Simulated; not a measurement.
# LuTi3F: one candidate of a structure search, part 3 of 3

Where does this trial cell of LuTi3F go when cell and atoms are let free?

DFT PBE, scalar-relativistic, plane waves, PAW. Earlier steps stand in the parts before.

### Step 4. Full relaxation

The end of the coarse run is made exact in the group found at a tolerance of 0.06 Å and reduced to its primitive cell.

Contents of input.yaml:

```yaml
crystal:
  lattice:
    - [2.1213762475, -5.6297341767, 0.0]
    - [2.1213762475, 5.6297341767, 0.0]
    - [0.0, 0.0, 5.5764804536]
  atoms:
    - { symbol: Lu, position: [0.0, 0.0, 0.0] }
    - { symbol: Ti, position: [0.0, 0.0, 0.5], spin: -0.72 }
    - { symbol: Ti, position: [0.0, 0.5, 0.0] }
    - { symbol: Ti, position: [0.5, 0.0, 0.0] }
    - { symbol: F, position: [0.5, 0.5, 0.5] }
basis:
  ecutwfc: 420
kpoints:
  mp_grid: { grid: [10, 10, 8] }
hamiltonian:
  xc: pbe
scf:
  occupations: { method: gaussian, width: 0.1 }
output:
  forces: true
  stress: true
  eigenvalues: true
  populations: true
magnetization:
  spin_polarized: true
relax:
  adjacent_minimum: "off"
  f_tol: 0.01
  max_steps: 80
  cell: { stress_tol: 0.05 }
```

On the command line:

```sh
> dft run input.yaml --threads 1 --pin off --max-ram 2560MiB --backend cpu --events-out ev --progress --plain --runs-dir out
```

Log:

```text
Warning: RAYON_NUM_THREADS=1 ignored (pool sized by the plan → 1); use --threads N
Lu: projections on atomic orbitals take those of the free atom [Kr 4d10] 4f14 5s2 5p6 5d1 6s2, of charge +0.00 (hamiltonian.pseudopotentials.projection_atoms); the dataset's partial waves leave at most 5.1e-5 of an orbital's norm unspanned inside its sphere
Engine: dft, x86_64-unknown-linux-gnu
Pseudopotentials: kind: paw
Pseudopotential: Lu, paw, valence charge 25, recommended cutoff 420 eV (normal), Lu.paw
Pseudopotential: Ti, paw, valence charge 12, recommended cutoff 420 eV (normal), Ti.paw
Pseudopotential: F, paw, valence charge 7, recommended cutoff 420 eV (normal), F.paw
Functional definition: PBE
  parameter kappa = 0.804
  parameter beta = 0.06672455060314922
  exchange = pbe_x(kappa = kappa, mu = beta*pi^2/3)
  correlation = pbe_c(beta = beta)
Crystal: 5 atoms, lattice volume = 133.197 Å³
Basis set: ecut = 420 eV, 2579 PW (Γ), exchange–correlation on 90×90×80 points (8 copies of the dense FFT grid, shifted against one another)
Bands: 42, of which v1, the nominal top of the filled ones, is band 34 counted from 1 (33 counted from 0)
Symmetry: 8 space group operations
Space group: Cmmm (ITA 65), of the structure as read, at distance tolerance 5.1e-5 Å
Magnetic group: BNS 65.481 (UNI 579), of the structure as read, at distance tolerance 5.1e-5 Å
k-points: 155 of 800
Non-local potential: Lu, projectors of the file, l = 0: 3, l = 1: 2, l = 2: 2, l = 3: 3
Non-local potential: Ti, projectors of the file, l = 0: 3, l = 1: 2, l = 2: 3, l = 3: 1
Non-local potential: F, projectors of the file, l = 0: 2, l = 1: 2, l = 2: 1
PAW form: soft (Blöchl's): semilocal exchange-correlation on the pseudo side does not see the compensation charge
PAW one-centre angular grid: Lu, 590 points (default); XC on 64 Gauss nodes
PAW one-centre angular grid: Ti, 590 points (default); XC on 64 Gauss nodes
PAW one-centre angular grid: F, 110 points (default); XC on 64 Gauss nodes
Initial density: superposition of atomic densities (chi_scale 0.1, normalization cell, long waves kept (reshape's long-wave potential 0.25 eV rms))
Starting moments: Σ|m| = 0.72 μB on 1 of 5 sites
Initial wavefunctions: pseudopotential atomic-orbital guess
Functional: x = pbe(κ = 0.804, μ = 0.2195149727645171), c = pbe(β = 0.06672455060314922)
SCF iter   1: F=—  HF=-23104.273586 eV  |F-HF|=—  |Δ(HF+E_count)|=         —  Δρ=2.59e-1 (↑2.55e-1 ↓2.59e-1)  dr2=8.18e2  dr2_m=2.00e-1  M=-0.268 μB ∫|m|=0.304 μB  β_m=0.30  ethr=3.10e-3  ⟨swp⟩=8.0  Hψ=67358  notcnv=0
Mixer restart at iter 1: flushing history
preconditioner: auto → Kerker (q_TF=auto, 2.439 Å⁻¹)  [metal: Δε(μ)=0.002 eV  Ē_g=6.553 eV  σ=0.100 eV  W_gap=0.01  n_scr=28 (ndim 8)  ℏωp=19.3 eV  f_vac=0.062  D(μ)=5.69/eV (n_scr^D=52)]
spin=Collinear: Kerker preconditioning applied to the charge; magnetization (m = ρ↑ − ρ↓) channel mixes plain (no charge-response kernel on spin).
SCF iter   2: F=—  HF=-23041.826876 eV  |F-HF|=—  |Δ(HF+E_count)|=    6.24e1  Δρ=7.47e-2 (↑7.37e-2 ↓7.47e-2)  dr2=3.77e1  dr2_m=2.04e-2  M=-0.554 μB ∫|m|=0.573 μB  β_m=0.28  ethr=3.10e-3  ⟨swp⟩=12.6  Hψ=85946  notcnv=0  defer=755
SCF iter   3: F=—  HF=-23037.297844 eV  |F-HF|=—  |Δ(HF+E_count)|=    4.53e0  Δρ=3.84e-2 (↑3.81e-2 ↓3.84e-2)  dr2=1.35e1  dr2_m=2.01e-2  M=-0.292 μB ∫|m|=0.400 μB  β_m=0.52  ethr=3.10e-3  ⟨swp⟩=8.3  Hψ=40257  notcnv=0  defer=604
SCF iter   4: F=—  HF=-23035.013885 eV  |F-HF|=—  |Δ(HF+E_count)|=    2.28e0  Δρ=2.31e-2 (↑2.31e-2 ↓2.27e-2)  dr2=7.37e0  dr2_m=1.66e-3  M=-0.253 μB ∫|m|=0.373 μB  β_m=0.48  ethr=3.10e-3  ⟨swp⟩=7.4  Hψ=38616  notcnv=0  defer=491
SCF iter   5: F=—  HF=-23034.150007 eV  |F-HF|=—  |Δ(HF+E_count)|=   8.64e-1  Δρ=1.34e-2 (↑1.34e-2 ↓1.29e-2)  dr2=2.46e0  dr2_m=2.27e-3  M=-0.263 μB ∫|m|=0.385 μB  β_m=0.51  ethr=3.10e-3  ⟨swp⟩=6.2  Hψ=33251  notcnv=0  defer=479
SCF iter   6: F=—  HF=-23033.870795 eV  |F-HF|=—  |Δ(HF+E_count)|=   2.79e-1  Δρ=8.86e-3 (↑8.13e-3 ↓8.86e-3)  dr2=7.28e-1  dr2_m=2.72e-3  M=-0.316 μB ∫|m|=0.408 μB  β_m=0.75  ethr=3.10e-3  ⟨swp⟩=4.5  Hψ=27228  notcnv=0  defer=400
SCF iter   7: F=—  HF=-23033.747208 eV  |F-HF|=—  |Δ(HF+E_count)|=         —  Δρ=1.20e-2 (↑1.20e-2 ↓9.23e-3)  dr2=8.39e-1  dr2_m=3.58e-2  M=-0.682 μB ∫|m|=0.761 μB  β_m=0.75  ethr=1.07e-3  ⟨swp⟩=7.1  Hψ=33266  notcnv=0  defer=404
Mixer restart at iter 7: flushing history
SCF iter   8: F=—  HF=-23033.848717 eV  |F-HF|=—  |Δ(HF+E_count)|=   1.02e-1  Δρ=1.65e-2 (↑1.11e-2 ↓1.65e-2)  dr2=1.26e0  dr2_m=8.49e-2  M=-1.111 μB ∫|m|=1.169 μB  β_m=0.55  ethr=1.07e-3  ⟨swp⟩=8.0  Hψ=34992  notcnv=0  defer=440
SCF iter   9: F=—  HF=-23033.732205 eV  |F-HF|=—  |Δ(HF+E_count)|=   1.17e-1  Δρ=5.67e-3 (↑4.68e-3 ↓5.67e-3)  dr2=1.81e-2  dr2_m=2.89e-2  M=-0.995 μB ∫|m|=1.106 μB  β_m=0.37  ethr=1.07e-3  ⟨swp⟩=6.4  Hψ=27983  notcnv=0  defer=405
SCF iter  10: F=—  HF=-23033.740385 eV  |F-HF|=—  |Δ(HF+E_count)|=   8.18e-3  Δρ=3.59e-3 (↑3.16e-3 ↓3.59e-3)  dr2=1.18e-2  dr2_m=1.14e-2  M=-1.074 μB ∫|m|=1.242 μB  β_m=0.61  ethr=2.65e-5  ⟨swp⟩=3.7  Hψ=30948  notcnv=0  defer=356
SCF iter  11: F=—  HF=-23033.746647 eV  |F-HF|=—  |Δ(HF+E_count)|=   6.26e-3  Δρ=1.44e-3 (↑1.07e-3 ↓1.44e-3)  dr2=5.81e-3  dr2_m=7.45e-4  M=-1.202 μB ∫|m|=1.479 μB  β_m=0.57  ethr=1.74e-5  ⟨swp⟩=4.3  Hψ=33803  notcnv=0  defer=363
SCF iter  12: F=—  HF=-23033.745998 eV  |F-HF|=—  |Δ(HF+E_count)|=   6.49e-4  Δρ=1.19e-3 (↑7.46e-4 ↓1.19e-3)  dr2=2.97e-3  dr2_m=8.11e-4  M=-1.184 μB ∫|m|=1.544 μB  β_m=0.72  ethr=8.54e-6  ⟨swp⟩=3.2  Hψ=25432  notcnv=0  defer=353
SCF iter  13: F=—  HF=-23033.747048 eV  |F-HF|=—  |Δ(HF+E_count)|=   1.05e-3  Δρ=1.22e-3 (↑1.22e-3 ↓8.36e-4)  dr2=1.20e-3  dr2_m=1.14e-3  M=-1.121 μB ∫|m|=1.593 μB  β_m=0.86  ethr=4.37e-6  ⟨swp⟩=2.1  Hψ=22090  notcnv=0  defer=346
SCF iter  14: F=—  HF=-23033.748923 eV  |F-HF|=—  |Δ(HF+E_count)|=   1.88e-3  Δρ=1.10e-3 (↑1.10e-3 ↓4.90e-4)  dr2=1.49e-3  dr2_m=7.15e-4  M=-1.054 μB ∫|m|=1.661 μB  β_m=0.28  ethr=1.77e-6  ⟨swp⟩=2.1  Hψ=22506  notcnv=0  defer=346
SCF iter  15: F=—  HF=-23033.749493 eV  |F-HF|=—  |Δ(HF+E_count)|=   5.70e-4  Δρ=3.99e-4 (↑2.25e-4 ↓3.99e-4)  dr2=3.63e-4  dr2_m=8.63e-5  M=-1.024 μB ∫|m|=1.700 μB  β_m=0.68  ethr=1.77e-6  ⟨swp⟩=2.4  Hψ=24008  notcnv=0  defer=348
SCF iter  16: F=—  HF=-23033.749591 eV  |F-HF|=—  |Δ(HF+E_count)|=   9.82e-5  Δρ=2.11e-4 (↑1.52e-4 ↓2.11e-4)  dr2=6.55e-5  dr2_m=3.53e-5  M=-1.003 μB ∫|m|=1.728 μB  β_m=0.81  ethr=5.33e-7  ⟨swp⟩=2.5  Hψ=23389  notcnv=0  defer=347
SCF iter  17: F=—  HF=-23033.749633 eV  |F-HF|=—  |Δ(HF+E_count)|=   4.18e-5  Δρ=7.49e-5 (↑5.73e-5 ↓7.49e-5)  dr2=6.33e-6  dr2_m=4.73e-6  M=-1.005 μB ∫|m|=1.726 μB  β_m=0.90  ethr=9.63e-8  ⟨swp⟩=2.6  Hψ=23912  notcnv=0  defer=347
SCF iter  18: F=—  HF=-23033.749643 eV  |F-HF|=—  |Δ(HF+E_count)|=   9.93e-6  Δρ=6.53e-5 (↑4.08e-5 ↓6.53e-5)  dr2=4.09e-6  dr2_m=2.81e-6  M=-0.996 μB ∫|m|=1.733 μB  β_m=0.95  ethr=9.32e-9  ⟨swp⟩=3.3  Hψ=28847  notcnv=0  defer=347
SCF iter  19: F=—  HF=-23033.749648 eV  |F-HF|=—  |Δ(HF+E_count)|=   4.68e-6  Δρ=1.97e-5 (↑1.40e-5 ↓1.97e-5)  dr2=3.94e-7  dr2_m=2.81e-7  M=-0.995 μB ∫|m|=1.733 μB  β_m=0.94  ethr=6.01e-9  ⟨swp⟩=2.7  Hψ=25607  notcnv=0  defer=347
SCF iter  20: F=—  HF=-23033.749648 eV  |F-HF|=—  |Δ(HF+E_count)|=   8.11e-7  Δρ=8.47e-6 (↑7.91e-6 ↓8.47e-6)  dr2=8.96e-8  dr2_m=6.47e-8  M=-0.994 μB ∫|m|=1.734 μB  β_m=0.97  ethr=5.80e-10  ⟨swp⟩=3.3  Hψ=32569  notcnv=0  defer=346
SCF iter  21: F=—  HF=-23033.749649 eV  |F-HF|=—  |Δ(HF+E_count)|=   2.12e-7  Δρ=4.26e-6 (↑2.70e-6 ↓4.26e-6)  dr2=2.70e-8  dr2_m=1.19e-8  M=-0.993 μB ∫|m|=1.734 μB  β_m=0.99  ethr=1.32e-10  ⟨swp⟩=3.3  Hψ=26288  notcnv=0  defer=346
SCF iter  22: F=—  HF=-23033.749649 eV  |F-HF|=—  |Δ(HF+E_count)|=   4.06e-8  Δρ=3.15e-6 (↑1.68e-6 ↓3.15e-6)  dr2=3.87e-8  dr2_m=3.84e-9  M=-0.992 μB ∫|m|=1.734 μB  β_m=0.99  ethr=3.97e-11  ⟨swp⟩=16.0  Hψ=101921  notcnv=0
iter 23 did not close the SCF: its close was put off until two iterations running show no level that it waits for move by more than its bar (scf_convergence_deferred on its scf_iter line)
SCF iter  23: F=-23033.749649 eV  HF=-23033.749649 eV  |F-HF|=2.06e-8  |Δ(HF+E_count)|=   1.57e-8  Δρ=2.12e-6 (↑1.22e-6 ↓2.12e-6)  dr2=2.31e-8  dr2_m=8.61e-10  M=-0.992 μB ∫|m|=1.734 μB  β_m=0.93  ethr=3.97e-11  ⟨swp⟩=4.9  Hψ=47884  notcnv=0
SCF iter  24: F=-23033.749649 eV  HF=-23033.749649 eV  |F-HF|=1.16e-10  |Δ(HF+E_count)|=   2.00e-9  Δρ=3.74e-7 (↑3.44e-7 ↓3.74e-7)  dr2=2.08e-10  dr2_m=1.16e-10  M=-0.992 μB ∫|m|=1.734 μB  ethr=3.40e-11  ⟨swp⟩=3.1  Hψ=46335  notcnv=0
SCF 1 converged in 24 iterations: F = -23033.749649 eV  dr2 = 2.08e-10
relax step   1: F+E_penalty+E_count = -23033.74964874 eV  Δ(F+E_penalty+E_count) = +0.000e0 eV  max|allowed force component| = 5.869e-29 eV/Å  Δτ_max = 0.0000 Å  P = -0.621 GPa  Ω = 133.197 Å³  (24 SCF iters, dr2 threshold 1.00e-7 eV, accepted)
[... 24 lines left out ...]
relax step   2: F+E_penalty+E_count = -23033.75777073 eV  Δ(F+E_penalty+E_count) = -8.122e-3 eV  max|allowed force component| = 3.049e-29 eV/Å  Δτ_max = 0.0000 Å  P = -0.245 GPa  Ω = 132.346 Å³  energy of the carried Pulay correction = +5.953e-4 eV  (13 SCF iters, dr2 threshold 5.00e-7 eV, accepted)
[... 22 lines left out ...]
relax step   3: F+E_penalty+E_count = -23033.76218378 eV  Δ(F+E_penalty+E_count) = -4.413e-3 eV  max|allowed force component| = 1.011e-29 eV/Å  Δτ_max = 0.0000 Å  P = +0.009 GPa  Ω = 132.456 Å³  energy of the carried Pulay correction = +4.654e-4 eV  (13 SCF iters, dr2 threshold 5.00e-7 eV, accepted)
[... 19 lines left out ...]
relax step   4: F+E_penalty+E_count = -23033.76213878 eV  Δ(F+E_penalty+E_count) = +4.500e-5 eV  max|allowed force component| = 1.002e-29 eV/Å  Δτ_max = 0.0000 Å  P = +0.007 GPa  Ω = 132.627 Å³  energy of the carried Pulay correction = +3.368e-4 eV  (13 SCF iters, dr2 threshold 1.40e-8 eV, accepted)
[... 18 lines left out ...]
relax step   5: F+E_penalty+E_count = -23033.76200418 eV  Δ(F+E_penalty+E_count) = +1.346e-4 eV  max|allowed force component| = 8.855e-30 eV/Å  Δτ_max = 0.0000 Å  P = +0.007 GPa  Ω = 132.627 Å³  stress off target by 3.50e-2 GPa  SCF on the basis re-selected at this cell (its energy is not comparable with the rows above)  (12 SCF iters)
basis re-selected at this cell: Δ(F+E_penalty+E_count) = +1.346e-4 eV, ΔP = +0.000 GPa vs the last step (what re-selecting the basis moved, of the pressure what is left beyond the Pulay correction that the steps carried, after the strain that the cell walked since its last selection, with what the two solves' SCF thresholds leave and, on support functions, any second-order correction that the steps lacked; it is no measure of the basis error at this ecutwfc). The dense FFT grid was sized anew with the basis: this SCF ran on 40×40×40 points, the steps before it on 45×45×40, so part of this shift can come from that change (see relax.cell in the input reference). This SCF's stress stands 3.50e-2 GPa from its target on what of the cell is left free (relax.cell.stress_tol is 5.00e-2 GPa) and its largest allowed force component is 8.85e-30 eV/Å (relax.f_tol is 1.00e-2 eV/Å): within both
SCF converged after 12 iterations
Magnetization: -1.0925 μB (33.4538 up, 34.5462 down)
Absolute magnetization: 1.6841 μB (∫|ρ↑−ρ↓|, with the PAW one-centre terms)
Spin contamination: 0.2900 ħ² per cell (⟨S²⟩ above its minimum at these occupations)
Per-site moments (μB) at R_I (Å): [(-0.07444651735823006, 1.1656626485536767), (-0.7553520419822211, 0.8635472785469672), (0.09164608219471447, 0.8635472785469672), (0.09164608219471465, 0.8635472785469672), (-0.01184530234426749, 0.8635472785469672)]
Free energy (F): -23033.762004 eV
Harris-Foulkes:  -23033.762004 eV  (|F-HF|=1.46e-11)
Internal energy: -23033.717906 eV  (E = F + TS)
E sigma→0 (E₀):  -23033.739955 eV
Entropy (-TS):   -0.044098 eV (-8.820 meV/atom)
Fermi energy:    7.394085 eV
--- Per-component energies (eV) ---
  E_band       = -874.583840
  E_kinetic    = 1447.449239
  E_local      = -13193.504549  (includes V_loc(G=0)·N_el)
  E_nonlocal   = 687.018531
  E_hartree    = 5571.629180
  E_xc         = -585.644544
  E_vxc        = -720.030133  (∫ρ·V_xc dr)
  E_paw        = -10725.159164  (= ΣΔE_a)
  E_vpaw       = -238.777671  (= ΣTr[D̂ρ^β])
  E_aug_tail   = 0.002408  (compensation charges beyond the density's cutoff)
  E_ewald      = -6235.509007
  E_smearing   = -0.044098  (= −TS)
  E_closure    = -0.000000  (closes the sum)
  Σ components = -23033.762004   (vs F -23033.762004, Δ=0.00e0)
--- Forces (eV/Å), atoms counted from 1 ---
  atom   1  Lu    -0.00000000    -0.00000000     0.00000000
  atom   2  Ti     0.00000000     0.00000000     0.00000000
  atom   3  Ti     0.00000000     0.00000000     0.00000000
  atom   4  Ti     0.00000000     0.00000000     0.00000000
  atom   5  F      0.00000000     0.00000000     0.00000000
  max |Σ_I F_I| component: 1.88e-29 eV/Å
--- Stress (GPa, compression-positive) ---
       -0.011473      -0.000000       0.000000
       -0.000000      -0.001359       0.000000
        0.000000       0.000000       0.034955
  P = ⅓ Tr σ = 0.0074 GPa (0.074 kbar)
--- Band table (eV; the first three rows and the last of 310) ---
  k-point 0 ↑: bands = ["-49.6253", "-49.3985", "-48.7032", "-48.3345", "-27.3711", "-26.2561", "-25.9910", "-25.6266", "-25.5902", "-25.4553", "-24.9447", "-24.8902", "-22.8989", "-19.4952", "-19.3654", "-19.3170", "-17.1185", "0.9678", "1.6796", "1.7656", "2.4608", "2.4625", "2.4694", "2.4918", "2.4994", "2.5384", "2.5398", "3.2942", "5.1752", "5.5701", "5.5904", "6.4038", "6.5153", "6.9719", "7.9188", "8.0710", "8.7281", "8.7307", "8.7776", "8.9127", "8.9480", "9.5309"]
[... 3 lines left out ...]
--- Relaxed structure (4 steps of the walk, 4 accepted, 1 SCFs on fresh bases) ---
  F+E_penalty+E_count = -23033.76200418 eV   max|allowed force component| = 8.855e-30 eV/Å   (the final SCF, on the basis selected at the relaxed cell)
  cell:  # Å, volume = 132.6269 Å³
    - [2.0934479479926478, -5.604807053211508, 5.122996219394896e-34]
    - [2.0934479479926478, 5.604807053211508, -1.2923049086977116e-33]
    - [-8.149052576888321e-34, -8.937670568200093e-34, 5.65169768995722]
  atoms:
    - { symbol: Lu, position: [-6.981009637895225e-35, -6.981009637895225e-35, 3.506010352541792e-34] }
    - { symbol: Ti, position: [2.013091247625717e-34, 2.013091247625717e-34, 0.5] }
    - { symbol: Ti, position: [-5.400412627472625e-68, 0.5, -3.556803522379101e-34] }
    - { symbol: Ti, position: [0.5, -9.116594908671836e-68, -3.7760303510261843e-34] }
    - { symbol: F, position: [0.5, 0.5, 0.5] }
--- Löwdin populations: 5 sites ---
  site symbol       q [e]    m [muB]
     0     Lu     25.2413    -0.1438
     1     Ti     11.3617    -1.2241
     2     Ti     11.7929     0.1467
     3     Ti     11.7929     0.1467
     4      F      7.4877    -0.0064
  spilling = 0.004757 (of n_electrons = 68.000000)
```

Wall time 19 min (1 thread of Intel Xeon Platinum 8375C at 2.90GHz (Ice Lake), shared host); peak memory 1.4 GiB.

Step by step:

```csv
step,E - E(step 1) (eV/cell),largest force component (eV/Å),pressure (GPa),volume (Å³)
1,0.0000,0.0000,-0.62,133.20
2,-0.0081,0.0000,-0.24,132.35
3,-0.0125,0.0000,0.01,132.46
4,-0.0125,0.0000,0.01,132.63
5,-0.0124,0.0000,0.01,132.63
```

Step 1 is the start. Step 5 repeats the geometry before it on a plane-wave basis chosen anew for that cell, so its energy need not be comparable with the rows above.

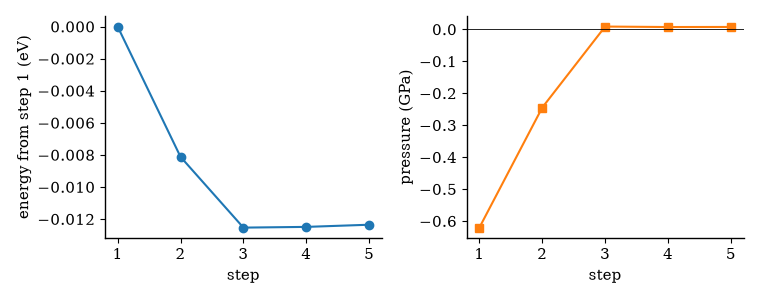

Energy and pressure along the relaxation.

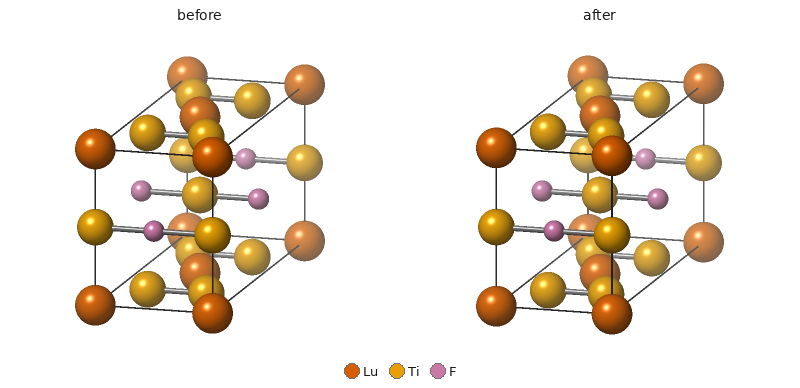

The structure before (left) and after (right) the relaxation, drawn at the same scale. The change is too small to see at this scale.

Lengths and angles in the start's conventional setting:

|  | before | after | change |
| --- | --- | --- | --- |
| a (Å) | 4.243 | 4.187 | -1.3 % |
| b (Å) | 11.259 | 11.210 | -0.4 % |
| c (Å) | 5.576 | 5.652 | +1.3 % |
| volume (Å³/atom) | 26.64 | 26.53 | -0.4 % |
| shortest distance (Å) | 2.121 | 2.093 | -1.3 % |
| space group (0.01 Å) | Cmmm | Cmmm | same |

The run keeps the 8 symmetry operations of the start, so it could not have lowered the symmetry.

Site by site:

```csv
atom,moment in the atom's sphere (μB),Löwdin electrons
Lu1,-0.07,25.24
Ti2,-0.76,11.36
Ti3,0.09,11.79
Ti4,0.09,11.79
F5,-0.01,7.49
```

The Löwdin counts miss 0.32 of the 68 electrons, which the atomic orbitals do not span, so they are no charges.

### Step 5. Outcome

The summary covers parts 1 to 3. Changes of volume or cell count from the first structure of part 1.

```
                                                              quantity                                                                       value
                                symmetry at the end (tolerance 0.05 Å)                                                   space group Cmmm (No. 65)
                                                     conventional cell  a = 4.187 Å, b = 11.210 Å, c = 5.652 Å, α = 90.00°, β = 90.00°, γ = 90.00°
                                                                volume                                                               26.53 Å³/atom
energy over the elements (uncorrected; H, N, O, F and Cl as molecules)                                                               +0.66 eV/atom
                                                       gap on the mesh                                                                none (metal)
                                                          total moment                                                               -1.09 μB/cell
```

In words: The space group Cmmm (No. 65) is kept, and the volume per atom grows by 110.3 % from the first guess. The formation energy is positive, so the separate elements lie lower. No finished test with a distortion of lower symmetry is shown, so the end may be a saddle point. The runs treat Lu without spin-orbit coupling. Other magnetic orders were not searched.
